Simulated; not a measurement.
# Electron–phonon scattering in Zn-Ti-Zn stack of (100) layers

Question: is the lattice of Zn-Ti-Zn stack of (100) layers stable, and if so, what are its coupling constant and resistivity?

Calculated with an electronic-structure code; DFT PBEsol, scalar-relativistic, plane waves, PAW; PAW set soft_1.

### Step 1. Starting point

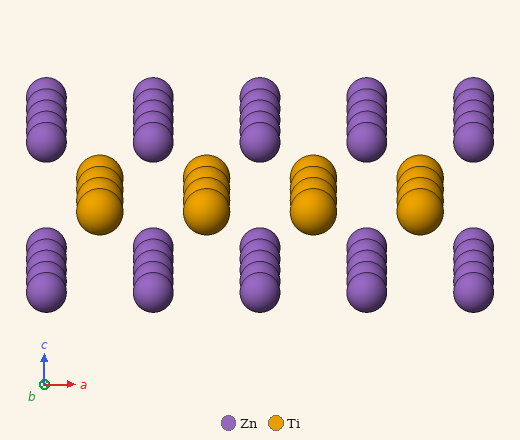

Start, viewed nearly edge on; zinc purple, titanium orange. 4×4×1 cells are drawn. Some periodic images of atoms are drawn too.

The cell holds 3 atoms: 2 Zn and 1 Ti. Cell: a = 2.923 Å, b = 2.923 Å, c = 15.133 Å, α = 90.0°, β = 90.0°, γ = 90.0°. Vacuum lies along c.

### Step 2. Rough relaxation

The start is far from rest, so a relaxation with loose thresholds does the first part.

The input, input.yaml:

```yaml
crystal:
  lattice:
    - [2.92265, 0.0, 0.0]
    - [0.0, 2.92265, 0.0]
    - [0.0, 0.0, 15.13326]
  atoms:
    - { symbol: Zn, position: [0.0, 0.0, 0.36343796] }
    - { symbol: Ti, position: [0.5, 0.5, 0.5] }
    - { symbol: Zn, position: [0.0, 0.0, 0.63656204] }
  periodic: [true, true, false]
kpoints:
  mp_grid: { grid: [6, 6, 1] }
hamiltonian:
  xc: pbesol
  pseudopotentials: { kind: paw, paw: { folder: soft_1 }, xc_functional: pbe }
scf:
  occupations: { method: gaussian, width: 0.1 }
output:
  forces: true
  stress: true
  eigenvalues: true
relax:
  adjacent_minimum: "off"
  f_tol: 0.05
  max_steps: 80
  cell: { stress_2d_tol: 0.02 }
```

Run with:

```
dft run input.yaml --threads 4 --pin off --max-ram 12288MiB --backend cpu --events-out ev --progress --plain --runs-dir out
```

Numbers of over 12 decimals in the logs are rounded to 6 here.

Log:

```text
Warning: crystal.periodic: the lattice vector that does not repeat stood 0.000° off the slab's normal, 15.133 Å along it as the deck builds it. The run solves the slab on a vector along the normal, 32.067 Å long, with every atom where it was (on the deck's vector they left 11.00 Å outside them, and the widest stretch free of ions among them is 2.07 Å). A fractional position that the run reports is one of the run's ce [...]
The last accepted step is kept in <dir> (removed where the run ends without a failure and the disk answers)
crystal.periodic: the lattice vector that does not repeat stood 0.000° off the slab's normal, 15.133 Å along it as the deck builds it. The run solves the slab on a vector along the normal, 32.067 Å long, with every atom where it was (on the deck's vector they left 11.00 Å outside them, and the widest stretch free of ions among them is 2.07 Å). A fractional position that the run reports is one of the run's cell, which [...]
Engine: dft, aarch64-unknown-linux-gnu
Pseudopotentials: kind: paw
Pseudopotential: Zn, paw, valence charge 12, recommended cutoff 420 eV (normal), soft_1/Zn.paw
Pseudopotential: Ti, paw, valence charge 12, recommended cutoff 420 eV (normal), soft_1/Ti.paw
Functional definition: PBEsol
  exchange = pbesol_x
  correlation = pbesol_c
Crystal: 3 atoms, lattice volume = 273.908 Å³
Basis set: ecut = 420 eV, 5263 PW (Γ), exchange–correlation on 40×40×432 points (8 copies of the dense FFT grid, shifted against one another)
Bands: 22, of which v1, the nominal top of the filled ones, is band 18 counted from 1 (17 counted from 0)
Symmetry: 16 space group operations
Space group: P4/mmm (ITA 123), of the structure as read, at distance tolerance 6.5e-5 Å
k-points: 10 of 36
Non-local potential: Zn, projectors of the file, l = 0: 2, l = 1: 2, l = 2: 3, l = 3: 1
Non-local potential: Ti, projectors of the file, l = 0: 3, l = 1: 2, l = 2: 3, l = 3: 1
PAW form: soft (Blöchl's): semilocal exchange-correlation on the pseudo side does not see the compensation charge
PAW frozen core: Zn, regenerated for the run's functional, and the local potential with it (the file was generated under x = pbe(κ = 0.804, μ = 0.219515), c = pbe(β = 0.066725))
PAW frozen core: Ti, regenerated for the run's functional, and the local potential with it (the file was generated under x = pbe(κ = 0.804, μ = 0.219515), c = pbe(β = 0.066725))
PAW one-centre angular grid: Zn, 590 points (default); XC on 64 Gauss nodes
PAW one-centre angular grid: Ti, 590 points (default); XC on 64 Gauss nodes
Initial density: superposition of atomic densities (neutral atoms: chi_scale 0, normalization atom)
Initial wavefunctions: pseudopotential atomic-orbital guess
Functional: x = pbesol(κ = 0.804, μ = 0.123457), c = pbesol(β = 0.046)
SCF iter   1: F=—  HF=-9036.527588 eV  |F-HF|=—  |Δ(HF+E_count)|=         —  Δρ=3.48e-2  dr2=1.71e1  ethr=3.10e-3  ⟨swp⟩=14.3  Hψ=1852  notcnv=0
preconditioner: auto → LDOS  [metal: Δε(μ)=0.066 eV  Ē_g=5.523 eV  σ=0.100 eV  W_gap=0.33  n_scr=18 (ndim 8)  ℏωp=11.9 eV  f_vac=0.744  D(μ)=3.61/eV (n_scr^D=14)  β→1.0]
SCF iter   2: F=—  HF=-9035.081229 eV  |F-HF|=—  |Δ(HF+E_count)|=    1.45e0  Δρ=3.50e-2  dr2=3.83e0  ethr=3.10e-3  ⟨swp⟩=4.5  Hψ=633  notcnv=0  defer=1
SCF iter   3: F=—  HF=-9034.454519 eV  |F-HF|=—  |Δ(HF+E_count)|=   6.27e-1  Δρ=1.07e-2  dr2=4.83e-1  ethr=3.10e-3  ⟨swp⟩=3.7  Hψ=645  notcnv=0  defer=1
SCF iter   4: F=—  HF=-9034.402422 eV  |F-HF|=—  |Δ(HF+E_count)|=   5.21e-2  Δρ=3.77e-3  dr2=1.63e-1  ethr=1.34e-3  ⟨swp⟩=2.1  Hψ=471  notcnv=0  defer=1
SCF iter   5: F=—  HF=-9034.395944 eV  |F-HF|=—  |Δ(HF+E_count)|=   6.48e-3  Δρ=2.59e-3  dr2=9.84e-3  ethr=4.52e-4  ⟨swp⟩=2.3  Hψ=305  notcnv=0  defer=1
SCF iter   6: F=—  HF=-9034.394171 eV  |F-HF|=—  |Δ(HF+E_count)|=   1.77e-3  Δρ=9.35e-4  dr2=2.10e-3  ethr=2.73e-5  ⟨swp⟩=3.0  Hψ=479  notcnv=0  defer=1
SCF iter   7: F=—  HF=-9034.394615 eV  |F-HF|=—  |Δ(HF+E_count)|=   4.44e-4  Δρ=3.92e-4  dr2=6.32e-4  ethr=5.85e-6  ⟨swp⟩=2.0  Hψ=313  notcnv=0  defer=1
SCF iter   8: F=—  HF=-9034.394688 eV  |F-HF|=—  |Δ(HF+E_count)|=   7.24e-5  Δρ=1.58e-4  dr2=7.04e-5  ethr=1.76e-6  ⟨swp⟩=2.4  Hψ=322  notcnv=0  defer=1
SCF iter   9: F=—  HF=-9034.394736 eV  |F-HF|=—  |Δ(HF+E_count)|=   4.80e-5  Δρ=3.69e-5  dr2=2.71e-6  ethr=1.95e-7  ⟨swp⟩=3.0  Hψ=412  notcnv=0  defer=1
SCF iter  10: F=—  HF=-9034.394738 eV  |F-HF|=—  |Δ(HF+E_count)|=   2.83e-6  Δρ=1.77e-5  dr2=3.88e-7  ethr=7.53e-9  ⟨swp⟩=3.1  Hψ=496  notcnv=0  defer=1
SCF iter  11: F=—  HF=-9034.394739 eV  |F-HF|=—  |Δ(HF+E_count)|=   8.98e-7  Δρ=9.22e-6  dr2=2.42e-7  ethr=2.78e-10  ⟨swp⟩=10.6  Hψ=1416  notcnv=0
SCF iter  12: F=-9034.394739 eV  HF=-9034.394739 eV  |F-HF|=1.63e-8  |Δ(HF+E_count)|=   5.16e-8  Δρ=6.57e-6  dr2=6.51e-8  ethr=2.78e-10  ⟨swp⟩=4.0  Hψ=993  notcnv=0
SCF 1 converged in 12 iterations: F = -9034.394739 eV  dr2 = 6.51e-8
  greatest PAW one-centre occupation: 0.999 electrons in one spin orbital (limit 2), on the Ti atom at site 1 (counted from 0), in its partial waves of l = 0
relax step   1: F+E_penalty+E_count = -9034.39473940 eV  Δ(F+E_penalty+E_count) = +0.000e0 eV  max|allowed force component| = 1.086e0 eV/Å  Δτ_max = 0.0000 Å  P = -8.252 N/m  Ω = 273.908 Å³  fix = [c, alpha, beta]  reactions: c -0.000 N/m  (12 SCF iters, dr2 threshold 1.00e-7 eV, accepted)
Crystal: 3 atoms, lattice volume = 263.906 Å³
Basis set: ecut = 420 eV, 5167 PW (Γ), exchange–correlation on 40×40×432 points (8 copies of the dense FFT grid, shifted against one another)
Initial density: handed on by an earlier stage of this run
Initial wavefunctions: those handed on with the density
iter 1 solved again at ethr=1.68e-3 eV; its pass at ethr=3.10e-3 eV (dr2=6.05e-1 eV) is discarded
SCF iter   1: F=—  HF=-9034.904993 eV  |F-HF|=—  |Δ(HF+E_count)|=         —  Δρ=8.63e-3  dr2=5.56e-1  ethr=1.68e-3  ⟨swp⟩=1.3  Hψ=1939  notcnv=0
preconditioner: auto → LDOS  [metal: Δε(μ)=0.100 eV  Ē_g=6.894 eV  σ=0.100 eV  W_gap=0.47  n_scr=18 (ndim 8)  ℏωp=12.1 eV  f_vac=0.757  D(μ)=4.25/eV (n_scr^D=16)  β→1.0]
SCF iter   2: F=—  HF=-9034.876057 eV  |F-HF|=—  |Δ(HF+E_count)|=   2.89e-2  Δρ=8.19e-3  dr2=1.22e-1  ethr=1.55e-3  ⟨swp⟩=2.5  Hψ=428  notcnv=0
SCF iter   3: F=—  HF=-9034.842163 eV  |F-HF|=—  |Δ(HF+E_count)|=   3.39e-2  Δρ=2.80e-3  dr2=2.73e-2  ethr=3.38e-4  ⟨swp⟩=2.9  Hψ=619  notcnv=0  defer=1
SCF iter   4: F=—  HF=-9034.839817 eV  |F-HF|=—  |Δ(HF+E_count)|=   2.35e-3  Δρ=1.25e-3  dr2=1.13e-2  ethr=7.57e-5  ⟨swp⟩=2.3  Hψ=364  notcnv=0  defer=1
[...]
SCF iter   3: F=—  HF=-9034.914754 eV  |F-HF|=—  |Δ(HF+E_count)|=   3.03e-2  Δρ=2.92e-3  dr2=2.80e-2  ethr=3.10e-4  ⟨swp⟩=2.6  Hψ=549  notcnv=0  defer=1
SCF iter   4: F=—  HF=-9034.912205 eV  |F-HF|=—  |Δ(HF+E_count)|=   2.55e-3  Δρ=1.26e-3  dr2=1.01e-2  ethr=7.77e-5  ⟨swp⟩=3.0  Hψ=469  notcnv=0  defer=1
SCF iter   5: F=—  HF=-9034.911629 eV  |F-HF|=—  |Δ(HF+E_count)|=   5.75e-4  Δρ=4.73e-4  dr2=6.84e-4  ethr=2.79e-5  ⟨swp⟩=2.1  Hψ=287  notcnv=0  defer=1
SCF iter   6: F=—  HF=-9034.911879 eV  |F-HF|=—  |Δ(HF+E_count)|=   2.50e-4  Δρ=2.39e-4  dr2=9.38e-5  ethr=1.90e-6  ⟨swp⟩=3.1  Hψ=440  notcnv=0  defer=1
SCF iter   7: F=—  HF=-9034.911913 eV  |F-HF|=—  |Δ(HF+E_count)|=   3.31e-5  Δρ=4.57e-5  dr2=4.47e-6  ethr=2.61e-7  ⟨swp⟩=2.8  Hψ=403  notcnv=0  defer=1
SCF iter   8: F=—  HF=-9034.911915 eV  |F-HF|=—  |Δ(HF+E_count)|=   2.61e-6  Δρ=1.72e-5  dr2=3.17e-7  ethr=1.24e-8  ⟨swp⟩=3.4  Hψ=511  notcnv=0  defer=1
SCF iter   9: F=-9034.911916 eV  HF=-9034.911915 eV  |F-HF|=3.71e-7  |Δ(HF+E_count)|=   3.01e-7  Δρ=5.13e-6  dr2=7.53e-8  ethr=8.33e-10  ⟨swp⟩=10.6  Hψ=1390  notcnv=0
SCF 3 converged in 9 iterations: F = -9034.911916 eV  dr2 = 7.53e-8
relax step   3: F+E_penalty+E_count = -9034.91191586 eV  Δ(F+E_penalty+E_count) = -7.210e-2 eV  max|allowed force component| = 4.293e-1 eV/Å  Δτ_max = 0.1178 Å  P = +1.120 N/m  Ω = 248.426 Å³  energy of the carried Pulay correction = +2.205e-3 eV  fix = [c, alpha, beta]  reactions: c +0.000 N/m  (9 SCF iters, dr2 threshold 3.00e-7 eV, accepted)
[...]
relax step   4: F+E_penalty+E_count = -9034.94753257 eV  Δ(F+E_penalty+E_count) = -3.562e-2 eV  max|allowed force component| = 1.948e-2 eV/Å  Δτ_max = 0.0821 Å  P = -0.766 N/m  Ω = 247.543 Å³  energy of the carried Pulay correction = +2.286e-3 eV  fix = [c, alpha, beta]  reactions: c -0.000 N/m  (10 SCF iters, dr2 threshold 3.00e-7 eV, accepted)
[...]
relax step   5: F+E_penalty+E_count = -9034.95301896 eV  Δ(F+E_penalty+E_count) = -5.486e-3 eV  max|allowed force component| = 9.009e-4 eV/Å  Δτ_max = 0.0261 Å  P = -0.240 N/m  Ω = 242.976 Å³  energy of the carried Pulay correction = +2.713e-3 eV  fix = [c, alpha, beta]  reactions: c -0.000 N/m  (7 SCF iters, dr2 threshold 3.00e-7 eV, accepted)
[...]
relax step   6: F+E_penalty+E_count = -9034.95358178 eV  Δ(F+E_penalty+E_count) = -5.628e-4 eV  max|allowed force component| = 1.926e-4 eV/Å  Δτ_max = 0.0090 Å  P = +0.019 N/m  Ω = 241.208 Å³  energy of the carried Pulay correction = +2.880e-3 eV  fix = [c, alpha, beta]  reactions: c +0.000 N/m  (7 SCF iters, dr2 threshold 7.21e-8 eV, accepted)
Initial wavefunctions: pseudopotential atomic-orbital guess (no wavefunctions were taken with the density)
iter 1 solved again at ethr=1.09e-6 eV; its pass at ethr=3.10e-3 eV (dr2=3.94e-4 eV) is discarded
SCF iter   1: F=—  HF=-9034.950811 eV  |F-HF|=—  |Δ(HF+E_count)|=         —  Δρ=1.44e-4  dr2=1.67e-5  ethr=1.09e-6  ⟨swp⟩=5.1  Hψ=2672  notcnv=0
preconditioner: auto → LDOS  [metal: Δε(μ)=0.050 eV  Ē_g=7.535 eV  σ=0.100 eV  W_gap=0.26  n_scr=20 (ndim 8)  ℏωp=12.7 eV  f_vac=0.758  D(μ)=4.18/eV (n_scr^D=18)  β→1.0]
SCF iter   2: F=—  HF=-9034.950839 eV  |F-HF|=—  |Δ(HF+E_count)|=   2.85e-5  Δρ=2.62e-4  dr2=9.43e-5  ethr=4.65e-8  ⟨swp⟩=3.1  Hψ=523  notcnv=0
SCF iter   3: F=—  HF=-9034.950836 eV  |F-HF|=—  |Δ(HF+E_count)|=   3.63e-6  Δρ=2.43e-4  dr2=6.99e-5  ethr=4.65e-8  ⟨swp⟩=3.5  Hψ=506  notcnv=0
SCF iter   4: F=—  HF=-9034.950815 eV  |F-HF|=—  |Δ(HF+E_count)|=   2.06e-5  Δρ=7.15e-5  dr2=6.90e-6  ethr=4.65e-8  ⟨swp⟩=3.0  Hψ=427  notcnv=0
SCF iter   5: F=—  HF=-9034.950812 eV  |F-HF|=—  |Δ(HF+E_count)|=   3.65e-6  Δρ=1.89e-5  dr2=7.35e-7  ethr=1.92e-8  ⟨swp⟩=2.6  Hψ=389  notcnv=0
SCF iter   6: F=—  HF=-9034.950808 eV  |F-HF|=—  |Δ(HF+E_count)|=   3.46e-6  Δρ=3.26e-6  dr2=2.95e-8  ethr=2.04e-9  ⟨swp⟩=3.3  Hψ=499  notcnv=0
SCF iter   7: F=—  HF=-9034.950808 eV  |F-HF|=—  |Δ(HF+E_count)|=   6.07e-8  Δρ=6.47e-7  dr2=6.68e-10  ethr=8.20e-11  ⟨swp⟩=2.9  Hψ=467  notcnv=0
SCF iter   8: F=—  HF=-9034.950808 eV  |F-HF|=—  |Δ(HF+E_count)|=   4.88e-9  Δρ=2.39e-7  dr2=3.18e-10  ethr=1.86e-12  ⟨swp⟩=3.7  Hψ=609  notcnv=0
SCF iter   9: F=—  HF=-9034.950808 eV  |F-HF|=—  |Δ(HF+E_count)|=   1.14e-9  Δρ=6.92e-8  dr2=1.51e-11  ethr=1.00e-12  ⟨swp⟩=2.1  Hψ=260  notcnv=0
SCF iter  10: F=—  HF=-9034.950808 eV  |F-HF|=—  |Δ(HF+E_count)|=  6.37e-10  Δρ=5.19e-8  dr2=3.81e-12  ethr=1.00e-12  ⟨swp⟩=10.2  Hψ=1760  notcnv=0
SCF iter  11: F=-9034.950808 eV  HF=-9034.950808 eV  |F-HF|=1.64e-11  |Δ(HF+E_count)|=  6.00e-11  Δρ=1.50e-8  dr2=5.11e-13  ethr=1.00e-12  ⟨swp⟩=7.2  Hψ=1213  notcnv=0
SCF 7 converged in 11 iterations: F = -9034.950808 eV  dr2 = 5.11e-13
relax step   7: F+E_penalty+E_count = -9034.95080825 eV  Δ(F+E_penalty+E_count) = +2.774e-3 eV  max|allowed force component| = 5.835e-4 eV/Å  Δτ_max = 0.0000 Å  P = +0.011 N/m  Ω = 241.208 Å³  fix = [c, alpha, beta]  reactions: c +0.000 N/m  stress off target by 1.05e-2 N/m on what of the cell is left free  SCF on the basis re-selected at this cell (its energy is not comparable with the rows above)  (11 SCF iters)
basis re-selected at this cell: Δ(F+E_penalty+E_count) = +2.774e-3 eV, ΔP = -0.008 N/m vs the last step (what re-selecting the basis moved, of the pressure what is left beyond the Pulay correction that the steps carried, after the strain that the cell walked since its last selection, with what the two solves' SCF thresholds leave and, on support functions, any second-order correction that the steps lacked; it is no m [...]
SCF converged after 11 iterations
Free energy (F): -9034.950808 eV
Harris-Foulkes:  -9034.950808 eV  (|F-HF|=1.64e-11)
Internal energy: -9034.929903 eV  (E = F + TS)
E sigma→0 (E₀):  -9034.940356 eV
Entropy (-TS):   -0.020905 eV (-6.968 meV/atom)
Fermi energy:    -3.786711 eV
--- Per-component energies (eV) ---
  E_band       = -606.396810
  E_kinetic    = 578.535861
  E_local      = -101049.599966  (includes V_loc(G=0)·N_el)
  E_nonlocal   = 1698.087739
  E_hartree    = 49710.335309
  E_xc         = -271.019814
  E_vxc        = -247.966176  (∫ρ·V_xc dr)
  E_paw        = -4733.213177  (= ΣΔE_a)
  E_vpaw       = -1006.124202  (= ΣTr[D̂ρ^β])
  E_aug_tail   = -0.000613  (compensation charges beyond the density's cutoff)
  E_ewald      = 45030.210662
  E_core_change = 1.734096  (= ΣΔE_core)
  E_smearing   = -0.020905  (= −TS)
  E_closure    = -0.000000  (closes the sum)
  Σ components = -9034.950808   (vs F -9034.950808, Δ=0.00e0)
--- Forces (eV/Å), atoms counted from 1 ---
  atom   1  Zn    -0.00000000     0.00000000    -0.00058350
  atom   2  Ti     0.00000000    -0.00000000     0.00000000
  atom   3  Zn     0.00000000    -0.00000000     0.00058350
  max |Σ_I F_I| component: 2.17e-19 eV/Å
--- 2D stress c σ (N/m, compression-positive) ---
        0.010501       0.000000       0.000000
        0.000000       0.010501       0.000000
        0.000000       0.000000       0.000000
  P = ½ c Tr σ = 0.0105 N/m
--- Band table (eV; the first three rows and the last of 10) ---
  k-point 0: bands = [... 14 lower, -10.4063, -9.9054, -6.5100, -4.6106, -3.3549, -3.0488, -1.4448, -1.4448]
  k-point 1: bands = [... 14 lower, -10.4779, -9.6349, -5.9280, -4.2902, -3.5303, -2.7248, -1.3350, -1.2809]
  k-point 2: bands = [... 14 lower, -9.2523, -8.4347, -4.6332, -4.1629, -4.1006, -2.2491, -1.5196, -1.1172]
  k-point 9: bands = [... 14 lower, -6.5308, -4.6909, -4.6909, -2.1040, -2.1040, -1.9218, -0.1467, 0.8477]
--- Relaxed structure (6 steps of the walk, 6 accepted, 1 SCFs on fresh bases) ---
  F+E_penalty+E_count = -9034.95080825 eV   max|allowed force component| = 5.835e-4 eV/Å   (the final SCF, on the basis selected at the relaxed cell)
  cell:  # Å, volume = 241.2075 Å³
    - [2.742645, 0, 0]
    - [0, 2.742645, 0]
    - [0, 0, 32.066515]
  atoms:
    - { symbol: Zn, position: [0, 0, 0.177645] }
    - { symbol: Ti, position: [0.5, 0.5, 0.235967] }
    - { symbol: Zn, position: [0, 0, 0.294288] }
```

The job ended after 9.6 s (4 threads of Arm Neoverse V2, shared host; peak memory 0.58 GiB; 35 s of CPU time).

Step by step:

```csv
step,energy less that of the first step (eV),largest force component (eV/Å),volume (Å³)
1,0.0000,1.0855,273.91
2,-0.4451,0.4512,263.91
3,-0.5172,0.4293,248.43
4,-0.5528,0.0195,247.54
5,-0.5583,0.0009,242.98
6,-0.5588,0.0002,241.21
7*,-0.5561,0.0006,241.21
```

Relaxation steps marked * repeat the geometry before them on a plane-wave basis chosen anew for their cell, so energy and pressure can jump there.

Forces are held to the 16 operations that the run works with; a distortion that breaks them can't arise in this run.

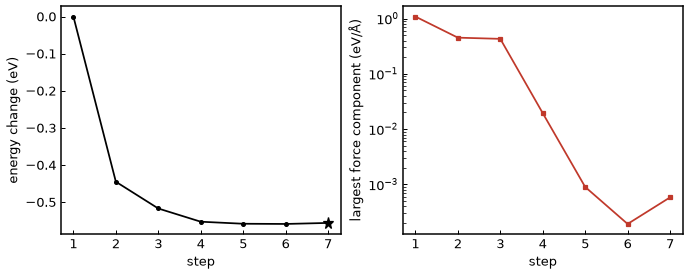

Energy and largest force along the relaxation. Stars mark steps on a basis chosen anew.

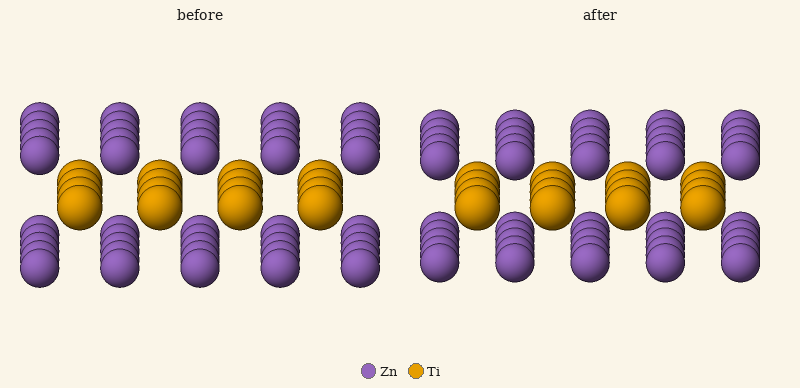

Before and after, at one scale.

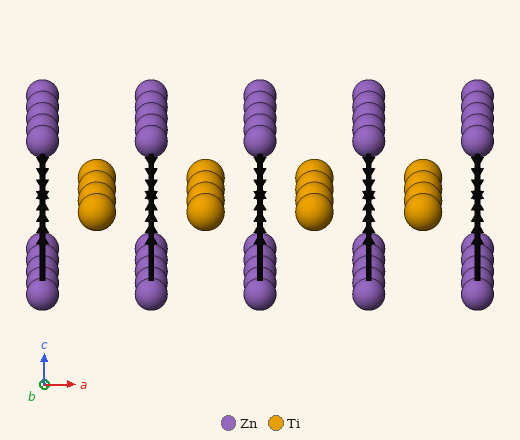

Displacements in the relaxation, exaggerated, measured against the changing cell; the longest in the cell stands for 0.20 Å. 4×4×1 cells are drawn. Some periodic images of atoms are drawn too.

```
cell as run  before  after  change
      a (Å)   2.923  2.743  -6.2 %
      b (Å)   2.923  2.743  -6.2 %
```

The atoms that moved most (Å, along periodic axes as changes of fractional coordinates times the final cell, across vacuum about the mean position):

```
atom     dx     dy      dz  length
 Zn1  0.000  0.000   0.196   0.196
 Zn3  0.000  0.000  -0.196   0.196
```

The relaxed structure:

```xyz
3
Lattice="2.7426 0.0000 0.0000 0.0000 2.7426 0.0000 0.0000 0.0000 32.0665" Properties=species:S:1:pos:R:3
Zn    0.0000    0.0000    5.6965
Ti    1.3713    1.3713    7.5666
Zn    0.0000    0.0000    9.4368
```

Numbers from this step:

```
metallic on mesh  : yes
gap on the k-mesh : 0 eV
```

The relaxation ends with a largest force component of 5.8e-4 eV/Å.

### Step 3. Relaxing cell and atoms

Lattice constant and positions set the bands and the force constants, so the cell is relaxed first.

input.yaml, the sections that differ from step 2:

```yaml
crystal:
  lattice:
    - [2.7426446008, 0.0, 0.0]
    - [0.0, 2.7426446008, 0.0]
    - [0.0, 0.0, 32.0665154298]
  atoms:
    - { symbol: Zn, position: [0.0, 0.0, 0.1776452189] }
    - { symbol: Ti, position: [0.5, 0.5, 0.2359667054] }
    - { symbol: Zn, position: [0.0, 0.0, 0.2942881919] }
  periodic: [true, true, false]
kpoints:
  mp_grid: { grid: [10, 10, 1] }
relax:
  adjacent_minimum: "off"
  f_tol: 0.005
  max_steps: 80
  cell: { stress_2d_tol: 0.02 }
# hamiltonian, scf, output: as in step 2
```

Log:

```text
[the first part of the log is left out]
  E_paw        = -4733.130694  (= ΣΔE_a)
  E_vpaw       = -1006.010790  (= ΣTr[D̂ρ^β])
  E_aug_tail   = -0.000611  (compensation charges beyond the density's cutoff)
  E_ewald      = 45079.666175
  E_core_change = 1.734096  (= ΣΔE_core)
  E_smearing   = -0.009910  (= −TS)
  E_closure    = -0.000000  (closes the sum)
  Σ components = -9035.036945   (vs F -9035.036945, Δ=0.00e0)
--- Forces (eV/Å), atoms counted from 1 ---
  atom   1  Zn    -0.00000000    -0.00000000    -0.00029108
[...]
0.002445       0.000000      -0.000000
        0.000000       0.002445      -0.000000
       -0.000000      -0.000000       0.000000
  P = ½ c Tr σ = 0.0024 N/m
--- Band table (eV; the first three rows and the last of 21) ---
[...]
--- Relaxed structure (3 steps of the walk, 3 accepted, 1 SCFs on fresh bases) ---
[...]
cell:  # Å, volume = 240.8924 Å³
    - [2.740853, 0, 0]
    - [0, 2.740853, 0]
    - [0, 0, 32.0665154298]
  atoms:
    - { symbol: Zn, position: [0, 0, 0.177587] }
    - { symbol: Ti, position: [0.5, 0.5, 0.235967] }
    - { symbol: Zn, position: [0, 0, 0.294346] }
```

Wall time 8.2 s (4 threads); peak memory 0.6 GiB.

Little changed from the start: no atom moved by 0.005 Å and no cell edge by 0.1 %.

(Continued in part 2 of 3.)

[Logs are printed without paths, hosts, clocks, repeated set-up lines and the standing remarks that a program may print on its own settings, such as how far it seeks lower states.]

[Hosts, paths, dates, database ids (printed as entryN), source tags and the programs' standing remarks are cut or masked in the printed files.]
